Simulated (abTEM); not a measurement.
# Atom columns of YAl₃ along [110]: a STEM simulation

YAl₃, cubic, space group Pm3̄m (No. 221), a = 4.262 Å. Multislice simulation (abTEM) with 200 keV electrons focused to a probe of 18 mrad half-angle, through 48 Å of crystal along [110], with the atoms at rest. The potential is that of free atoms plus the change by bonding from a density by PBE in GPAW (a 450 eV cutoff and 6 × 6 × 6 k-points). The annular bright-field detector collects from 9 to 18 mrad. Columns that are equal by symmetry are averaged. Symbols in the lower left quarter mark the atom columns.

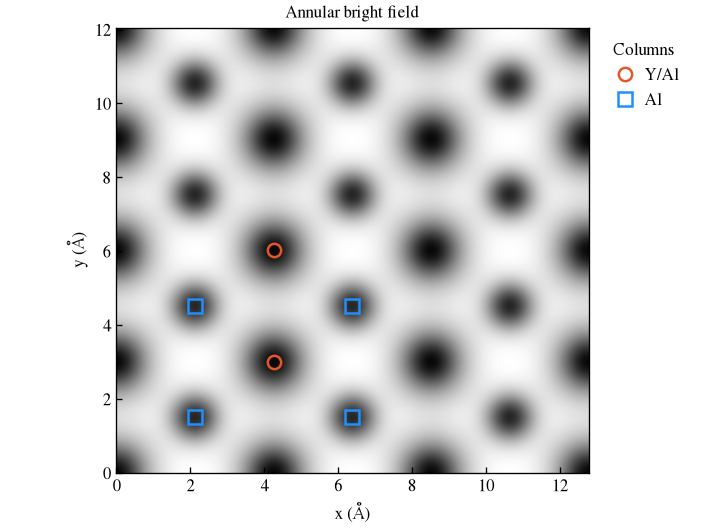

In the annular bright field atoms are dark: the Y/Al column lies about 29 % under the open gap and Al about 26 %.

Whether YAl₃ takes this structure at room conditions isn't tested here.

Measured cost: 14 s on 1 thread of Arm Neoverse N1, shared host (abTEM, STEM image, YAl3).
